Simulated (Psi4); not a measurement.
# UHF/STO-3G run of C2H2ClSi (SMILES C#C[SiH]Cl)

What is the vertical doublet–quartet gap of C2H2ClSi at UHF/STO-3G? 

The results are computed with Psi4 1.11.

2 further runs of the same task are left out: 2 set aside as unsound or not needed.

**1. The molecule**

C2H2ClSi has 6 atoms, charge 0, and is taken as a doublet. SMILES: `C#C[SiH]Cl`. Geometry: relaxed at PBE0-D4/def2-TZVP.

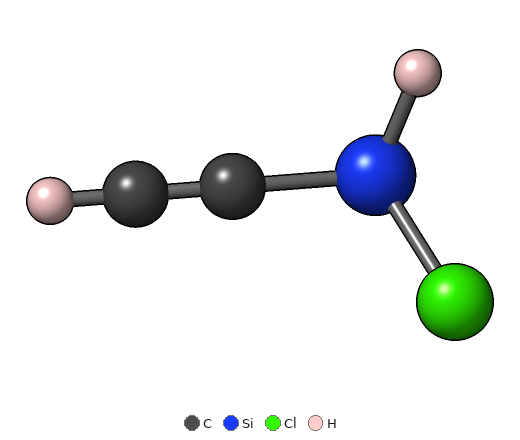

Viewed from a chosen angle; carbon dark grey, silicon blue, chlorine green, hydrogen pink.

**2. Energy and gradient at UHF/STO-3G**

Contents of c2h2clsi.dat:

```
memory 1.6 GB

molecule molecule1 {
  0 2
  C      0.714800     0.643200    -1.492400
  C      0.338800     0.173700    -0.443400
  Si    -0.056100    -0.632400     1.120600
  Cl    -1.813800    -1.676600     0.970900
  H      1.032800     1.066900    -2.417800
  H     -0.174500     0.361200     2.215700
  symmetry c1
}

set {
  reference     uhf
  puream        true
  e_convergence 1e-09
  d_convergence 1e-08
  scf_type      pk
  maxiter       200
}

e, wfn = gradient("scf/STO-3G", return_wfn=True)
oeprop(wfn, "WIBERG_LOWDIN_INDICES", "QUADRUPOLE", "LOWDIN_CHARGES")
```

Command:

```bash
psi4 -n 1 c2h2clsi.dat c2h2clsi.out
```

c2h2clsi.out:

```text
[...]
  Running in c1 symmetry.
[...]
  Nuclear repulsion =  164.545353785320231
[...]
  Multiplicity = 2
[...]
  Nalpha       = 23
  Nbeta        = 22
[...]
    Number of basis functions: 30
[...]
   @UHF iter   1:  -816.04860910427578   -2.31338e+00   5.93809e-03 DIIS/ADIIS
[...]
   @UHF iter  23:  -816.09228159261272   -1.02318e-12   9.46302e-09 DIIS
[...]
   @S^2 Observed:                1.006176596E+00
[...]
    Orbital Energies [Eh]
    ---------------------
    Alpha Occupied:
       1A   -103.631378     2A    -68.038042     3A    -11.006865
       4A    -10.949302     5A    -10.324533     6A     -7.768379
       7A     -7.763333     8A     -7.762732     9A     -6.025623
      10A     -4.059778    11A     -4.045768    12A     -4.044610
      13A     -1.006398    14A     -0.959046    15A     -0.728300
      16A     -0.648439    17A     -0.500229    18A     -0.458520
      19A     -0.417544    20A     -0.378633    21A     -0.370890
      22A     -0.358080    23A     -0.274103
    Alpha Virtual:
      24A      0.295678    25A      0.365877    26A      0.457741
[...]
  @UHF Final Energy:  -816.09228159261272
   => Energetics <=
    Nuclear Repulsion Energy =            164.5453537853202306
    One-Electron Energy =               -1458.7256051478893824
    Two-Electron Energy =                 478.0879697699563735
    Total Energy =                       -816.0922815926128351
  UHF NO Occupations:
  HONO-2 :   21  A 1.9439067
  HONO-1 :   22  A 1.9303319
[...]
  -Total Gradient:
     Atom            X                  Y                   Z
    ------   -----------------  -----------------  -----------------
       1        0.010377956181     0.012905672048    -0.028464715213
       2       -0.005714421876    -0.010358720640     0.021022501639
       3       -0.024292545766    -0.028812630298    -0.018010888550
       4        0.019806925654     0.008985217170     0.002024231665
       5       -0.000604248092    -0.000557327936     0.001187149083
       6        0.000426333922     0.017837789659     0.022241721375
[...]
 Multipole Moments:
 ------------------------------------------------------------------------------------
     Multipole            Electronic (a.u.)      Nuclear  (a.u.)        Total (a.u.)
 ------------------------------------------------------------------------------------
 L = 1.  Multiply by 2.5417464519 to convert [e a0] to [Debye]
 Dipole X            :         -1.9247063            3.0317662            1.1070598
 Dipole Y            :         -3.1610181            3.5776988            0.4166807
 Dipole Z            :          1.6368092           -1.5156697            0.1211395
 Magnitude           :                                                    1.1890664
 L = 2.  Multiply by 1.3450342976 to convert [e a0^2] to [Debye ang]
 Quadrupole XX       :       -196.2323077          170.0069164          -26.2253913
 Quadrupole XY       :       -142.8793125          141.2755967           -1.6037158
[...]
```

It took 1.4 s on 1 thread of AMD EPYC 9R45 (Zen 5), shared host; peak memory 0.18 GiB.

**3. The quartet: a single-point energy at UHF/STO-3G**

Contents of c2h2clsi.json:

```json
{
 "schema_name": "qcschema_input",
 "schema_version": 1,
 "molecule": {
  "schema_name": "qcschema_molecule",
  "schema_version": 2,
  "symbols": ["C", "C", "Si", "Cl", "H", "H"],
  "geometry": [1.35077623, 1.21547184, -2.82022727, 0.64023921, 0.32824543, -0.83790456, -0.10601364, -1.1950628, 2.1176271, -3.42758524, -3.16831482, 1.83473509, 1.95170914, 2.0161488, -4.56897982, -0.32975721, 0.68256908, 4.18706617],
  "molecular_charge": 0,
  "molecular_multiplicity": 4,
  "fix_symmetry": "c1"
 },
 "driver": "energy",
 "model": {
  "method": "scf",
  "basis": "STO-3G"
 },
 "keywords": {
  "reference": "uhf",
  "puream": true,
  "e_convergence": 1e-09,
  "d_convergence": 1e-08,
  "scf_type": "pk",
  "maxiter": 200,
  "scf_properties": ["DIPOLE", "MAYER_INDICES", "MULLIKEN_CHARGES"]
 }
}
```

Command:

```bash
psi4 --qcschema c2h2clsi.json -n 1 --memory 1600MB
```

stdout:

```text
[...]
  Running in c1 symmetry.
[...]
  Nuclear repulsion =  164.545353986062878
[...]
  Multiplicity = 4
[...]
  Nalpha       = 24
  Nbeta        = 21
[...]
    Number of basis functions: 30
[...]
   @UHF iter   1:  -815.81463800404060   -2.07941e+00   5.92805e-03 ADIIS/DIIS
[...]
   @UHF iter  22:  -815.88969536821560   -2.27374e-12   9.45219e-09 DIIS
[...]
   @S^2 Observed:                3.821373063E+00
[...]
    Orbital Energies [Eh]
    ---------------------
    Alpha Occupied:
       1A   -103.615950     2A    -68.028694     3A    -10.994242
       4A    -10.960425     5A    -10.310693     6A     -7.755452
       7A     -7.749343     8A     -7.748643     9A     -6.015885
      10A     -4.049861    11A     -4.036420    12A     -4.033539
      13A     -1.027135    14A     -0.996006    15A     -0.752872
      16A     -0.656002    17A     -0.534542    18A     -0.512393
      19A     -0.451640    20A     -0.415326    21A     -0.384122
      22A     -0.372365    23A     -0.268912    24A     -0.142479
    Alpha Virtual:
      25A      0.325332    26A      0.403267    27A      0.458343
[...]
  @UHF Final Energy:  -815.88969536821560
   => Energetics <=
    Nuclear Repulsion Energy =            164.5453539860628780
    One-Electron Energy =               -1458.7660773555166998
    Two-Electron Energy =                 478.3310280012383373
    Total Energy =                       -815.8896953682155981
  UHF NO Occupations:
  HONO-2 :   22  A 1.0000000
  HONO-1 :   23  A 1.0000000
[...]
 Multipole Moments:
 ------------------------------------------------------------------------------------
     Multipole            Electronic (a.u.)      Nuclear  (a.u.)        Total (a.u.)
 ------------------------------------------------------------------------------------
 L = 1.  Multiply by 2.5417464519 to convert [e a0] to [Debye]
 Dipole X            :         -1.8530480            3.0317661            1.1787181
 Dipole Y            :         -3.0696752            3.5776988            0.5080235
 Dipole Z            :          1.5200133           -1.5156697            0.0043436
 Magnitude           :                                                    1.2835432
[...]
  Mulliken Charges: (a.u.)
   Center  Symbol    Alpha    Beta     Spin     Total
       1     C     3.78401  2.31656  1.46744 -0.10057
       2     C     3.48763  2.74408  0.74355 -0.23171
       3    SI     7.02223  6.21629  0.80594  0.76149
       4    CL     8.74438  8.66302  0.08136 -0.40740
       5     H     0.37564  0.51785 -0.14220  0.10651
       6     H     0.58611  0.54220  0.04391 -0.12831
   Total alpha = 24.00000, Total beta = 21.00000, Total charge =  0.00000
  Mayer Bond Indices:
[...]
```

The result, in JSON:

```text
{
 "driver": "energy",
 "model": {
  "method": "scf",
  "basis": "STO-3G"
 },
 "success": true,
 "return_result": -815.8896953682156,
 "properties": {
  "calcinfo_nbasis": 30,
  "calcinfo_nmo": 30,
  "calcinfo_nalpha": 24,
  "calcinfo_nbeta": 21,
  "calcinfo_natom": 6,
  "nuclear_repulsion_energy": 164.54535398606288,
  "return_energy": -815.8896953682156,
  "scf_one_electron_energy": -1458.7660773555167,
  "scf_two_electron_energy": 478.33102800123834,
  "scf_dipole_moment": [1.1787181373939928, 0.5080235400482329, 0.0043435602160109],
  "scf_total_energy": -815.8896953682156,
  "scf_iterations": 22
 }
}
```

Wall time 1.2 s (1 thread of AMD EPYC 9R45 (Zen 5), shared host); peak memory 0.18 GiB.

**4. Results**

Level: UHF/STO-3G.

| quantity | value |
| --- | --- |
| doublet: total energy | -816.09228 Eh |
| doublet: dipole moment | 3.02 D |
| doublet: HOMO energy (highest over α and β) | -7.46 eV |
| doublet: LUMO energy (lowest over α and β) | 4.55 eV |
| doublet: ⟨S²⟩ | 1.006 |
| doublet: largest force on an atom | 2.148 eV/Å |
| quartet: total energy | -815.88970 Eh |
| quartet: dipole moment | 3.26 D |
| quartet: HOMO energy (highest over α and β) | -3.88 eV |
| quartet: LUMO energy (lowest over α and β) | 4.17 eV |
| quartet: ⟨S²⟩ | 3.821 |
| vertical energy of the quartet above the doublet | 5.513 eV |

At this shape the quartet lies 5.51 eV (532 kJ/mol) above the doublet. The largest force (doublet) is 2.15 eV/Å: the shape isn't a stationary point for this species at this level. In a minimal basis such a difference can be off by several eV, whatever the method. ⟨S²⟩ (doublet) is 1.01 where a pure doublet has 0.75: the reference is spin-contaminated.
